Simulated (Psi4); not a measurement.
# C2H5N (ethanimine) at PBE0/cc-pCVTZ (density fitting, sweep point 4)

Aim: the vertical ionisation energy of C2H5N (ethanimine) at PBE0/cc-pCVTZ (density fitting, sweep point 4), from 2 runs. Input form: a Python script.

Program for the calculation: Psi4 1.11.

### 1 The molecule

The species is C2H5N (8 atoms), meant as a singlet with charge 0. SMILES: `[H]/N=C\C`. The coordinates come from a PBE0-D4/def2-TZVP relaxation.

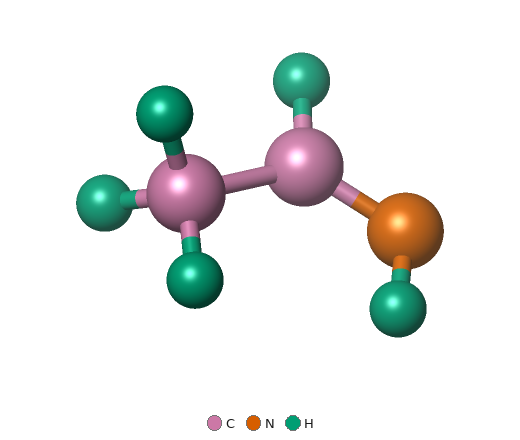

The structure, seen from a chosen angle (carbon pink, nitrogen orange, hydrogen teal).

### 2 A single-point energy at PBE0/cc-pCVTZ (density fitting, sweep point 4)

job.py reads:

```python
import psi4

psi4.set_memory(1600000000)
psi4.set_num_threads(1)
psi4.set_output_file('c2h5n.out', False)

geom = psi4.geometry("""
C     -0.471200     0.591900    -0.316000
C      0.663100    -0.171000     0.284300
N      0.697800    -1.395000     0.593600
H     -0.168400     1.032800    -1.270700
H     -1.342300    -0.045400    -0.480200
H     -0.756700     1.422800     0.336400
H      1.571900     0.409700     0.476500
H     -0.194200    -1.845700     0.376100
symmetry c1
""")

options = {'basis': 'cc-pCVTZ', 'puream': True, 'scf_type': 'df', 'dft_radial_points': 99, 'dft_spherical_points': 590}
psi4.set_options(options)

result, w = psi4.energy('pbe0', molecule=geom, return_wfn=True)
print('E =', round(result, 9))
```

The run is started by

```bash
$ python job.py
```

c2h5n.out:

```text
[...]
  Running in c1 symmetry.
[...]
  Nuclear repulsion =   71.159683989324563
[...]
  Multiplicity = 1
[...]
  Nalpha       = 12
  Nbeta        = 12
[...]
    Number of basis functions: 199
[...]
   @DF-RKS iter   1:  -133.54823221253645   -2.90181e-01   3.95827e-03 ADIIS/DIIS
[...]
   @DF-RKS iter   8:  -133.83913870069676   -1.15573e-07   5.20767e-07 DIIS
[...]
    Orbital Energies [Eh]
    ---------------------
    Doubly Occupied:
       1A    -14.364851     2A    -10.269661     3A    -10.232148
       4A     -0.931549     5A     -0.760434     6A     -0.608439
       7A     -0.480280     8A     -0.464999     9A     -0.447098
      10A     -0.395681    11A     -0.325671    12A     -0.275959
[...]
  @DF-RKS Final Energy:  -133.83913870069676
   => Energetics <=
    Nuclear Repulsion Energy =             71.1596839893245630
    One-Electron Energy =                -320.3364613125792175
    Two-Electron Energy =                 130.1027227884876538
    DFT Exchange-Correlation Energy =     -14.7650841659297534
    Empirical Dispersion Energy =           0.0000000000000000
    VV10 Nonlocal Energy =                  0.0000000000000000
    Total Energy =                       -133.8391387006967648
[...]
 Multipole Moments:
 ------------------------------------------------------------------------------------
     Multipole            Electronic (a.u.)      Nuclear  (a.u.)        Total (a.u.)
 ------------------------------------------------------------------------------------
 L = 1.  Multiply by 2.5417464519 to convert [e a0] to [Debye]
 Dipole X            :          1.4496618           -2.0525805           -0.6029187
 Dipole Y            :         -1.7282594            2.3867711            0.6585117
 Dipole Z            :          0.9497045           -1.3301061           -0.3804015
 Magnitude           :                                                    0.9704916
[...]
```

On the terminal:

```text
E = -133.839138701
```

Run time: 27 s. Hardware: 1 thread of Intel Xeon Platinum 8488C (Sapphire Rapids), shared host; peak memory 1.3 GiB.

### 3 The doublet cation, same level

job.py reads:

```python
import psi4

psi4.set_memory(1600000000)
psi4.set_num_threads(1)
psi4.core.set_output_file('run.log', False)

geom = psi4.geometry("""
1 2
C     -0.471200     0.591900    -0.316000
C      0.663100    -0.171000     0.284300
N      0.697800    -1.395000     0.593600
H     -0.168400     1.032800    -1.270700
H     -1.342300    -0.045400    -0.480200
H     -0.756700     1.422800     0.336400
H      1.571900     0.409700     0.476500
H     -0.194200    -1.845700     0.376100
symmetry c1
""")

psi4.set_options({
    'reference': 'uks',
    'puream': True,
    'scf_type': 'df',
    'dft_radial_points': 99,
    'dft_spherical_points': 590,
    'maxiter': 150,
})

e, wfn = psi4.energy('pbe0/cc-pCVTZ', molecule=geom, return_wfn=True)
print(f'pbe0/cc-pCVTZ energy: {e:.10f} Eh')
```

The run is started by

```bash
$ python job.py
```

run.log:

```text
[...]
  Running in c1 symmetry.
[...]
  Nuclear repulsion =   71.159683989324563
[...]
  Multiplicity = 2
[...]
  Nalpha       = 12
  Nbeta        = 11
[...]
    Number of basis functions: 199
[...]
   @DF-UKS iter   1:  -133.32721931033544   -6.91682e-02   2.82635e-03 ADIIS/DIIS
[...]
   @DF-UKS iter  10:  -133.47216497707544   -5.14619e-07   8.18744e-07 DIIS
[...]
   @S^2 Observed:                7.610288651E-01
[...]
    Orbital Energies [Eh]
    ---------------------
    Alpha Occupied:
       1A    -14.750732     2A    -10.578313     3A    -10.480230
       4A     -1.270656     5A     -1.025805     6A     -0.909096
       7A     -0.776528     8A     -0.771842     9A     -0.698657
      10A     -0.648431    11A     -0.632252    12A     -0.628056
    Alpha Virtual:
      13A     -0.288540    14A     -0.157804    15A     -0.126783
      16A     -0.097156    17A     -0.072823    18A     -0.069026
      19A     -0.015402    20A      0.022732    21A      0.056862
      22A      0.076268    23A      0.100045    24A      0.113976
      25A      0.132724    26A      0.142049    27A      0.210399
[...]
  @DF-UKS Final Energy:  -133.47216497707544
   => Energetics <=
    Nuclear Repulsion Energy =             71.1596839893245630
    One-Electron Energy =                -313.3830359965983234
    Two-Electron Energy =                 123.2555416980121663
    DFT Exchange-Correlation Energy =     -14.5043546678138302
    Empirical Dispersion Energy =           0.0000000000000000
    VV10 Nonlocal Energy =                  0.0000000000000000
    Total Energy =                       -133.4721649770754368
[...]
 Multipole Moments:
 ------------------------------------------------------------------------------------
     Multipole            Electronic (a.u.)      Nuclear  (a.u.)        Total (a.u.)
 ------------------------------------------------------------------------------------
 L = 1.  Multiply by 2.5417464519 to convert [e a0] to [Debye]
 Dipole X            :          1.8645518           -2.0525805           -0.1880286
 Dipole Y            :         -2.3062630            2.3867711            0.0805081
 Dipole Z            :          1.2416974           -1.3301061           -0.0884087
 Magnitude           :                                                    0.2228282
[...]
```

On the terminal:

```text
pbe0/cc-pCVTZ energy: -133.4721649771 Eh
```

Wall time 50 s (1 thread of Intel Xeon Platinum 8488C (Sapphire Rapids), shared host); peak memory 1.3 GiB.

### 4 Results

At PBE0/cc-pCVTZ (density fitting, sweep point 4):

| quantity | value |
| --- | --- |
| singlet C2H5N: total energy | -133.83914 Eh |
| singlet C2H5N: dipole moment | 2.47 D |
| singlet C2H5N: HOMO energy | -7.51 eV |
| singlet C2H5N: LUMO energy | 0.12 eV |
| singlet C2H5N: HOMO–LUMO gap | 7.63 eV |
| doublet cation: total energy | -133.47216 Eh |
| doublet cation: HOMO energy (highest over α and β) | -16.66 eV |
| doublet cation: LUMO energy (lowest over α and β) | -12.36 eV |
| doublet cation: ⟨S²⟩ | 0.761 |
| vertical ionisation energy (to the doublet cation) | 9.986 eV |

**Reading.** Removing an electron at fixed nuclei costs 9.99 eV (230 kcal/mol). The negative HOMO energy of the first species, 7.51 eV, lies 2.48 eV below that difference.
